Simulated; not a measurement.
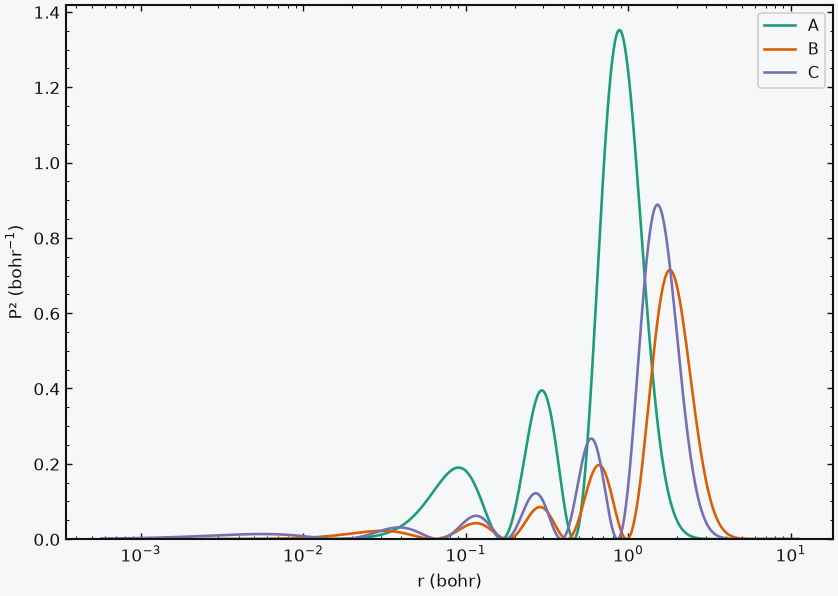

The radium ion Ra³⁺ in the configuration [Xe] 4f14 5d10 6s2 6p5 (high spin). Theory: scalar-relativistic Kohn-Sham, B86b exchange with PBE correlation, spin-polarised, spherical densities, finite nucleus (computed with the in-house radial solver).

The plot shows the radial probability densities P² of 6s up, 6p up and 5d up.

**Which curve belongs to which orbital?**

A is 5d up; B is 6p up; C is 6s up. 5d up: outer maximum at 0.880 bohr, ⟨r⟩ = 0.994 bohr, 2 nodes, eigenvalue −93.7 eV; 6s up: outer maximum at 1.51 bohr, ⟨r⟩ = 1.65 bohr, 5 nodes, eigenvalue −58.7 eV; 6p up: outer maximum at 1.80 bohr, ⟨r⟩ = 1.99 bohr, 4 nodes, eigenvalue −39.4 eV.

The run behind this took 0.31 s (wall time) on one thread (processor not recorded).
